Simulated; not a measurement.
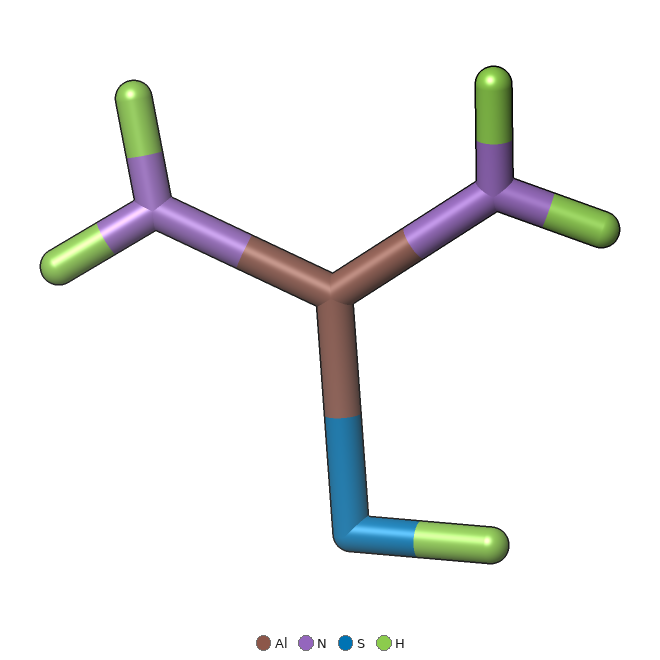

Figure made from data computed with an electronic-structure code.

Rendered structure (stick style). Every bond is drawn as one stick, whatever its order.

Identify the structure.

It has 9 atoms: 1 aluminium, 5 hydrogen, 2 nitrogen and 1 sulfur (AlH5N2S). The point group is C1. Coordination: 1 Al trigonal planar; 2 N trigonal planar; 1 S bent.

The PBE0-D4/def2-TZVP relaxation behind this (9 atoms in its input) needed 15 s of wall time on 4 threads of Arm Neoverse V1. The host was shared with other jobs. The program was a development build.
